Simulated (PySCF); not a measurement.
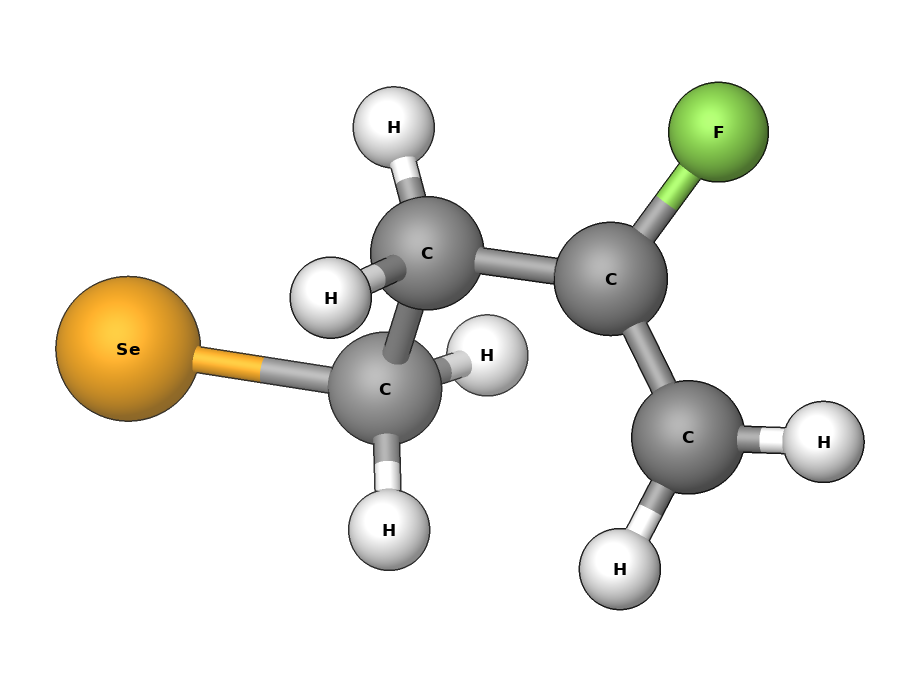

The picture shows a molecular structure as a ball-and-stick model.

State: charge −1, singlet. Geometry: a frame of a GFN2-xTB molecular-dynamics simulation, not a minimum.

Description:

Formula C4H6FSe(-). Its SMILES string is `C=C(F)CC[Se-]`. It has no ring. Among its groups: alkene, C–F bond. Coordination: 2 C trigonal planar; 2 C tetrahedral.

The PBE0/pcSseg-1 NMR shielding run behind this (12 atoms in its input) took 47 s of wall time on one thread (processor not recorded).
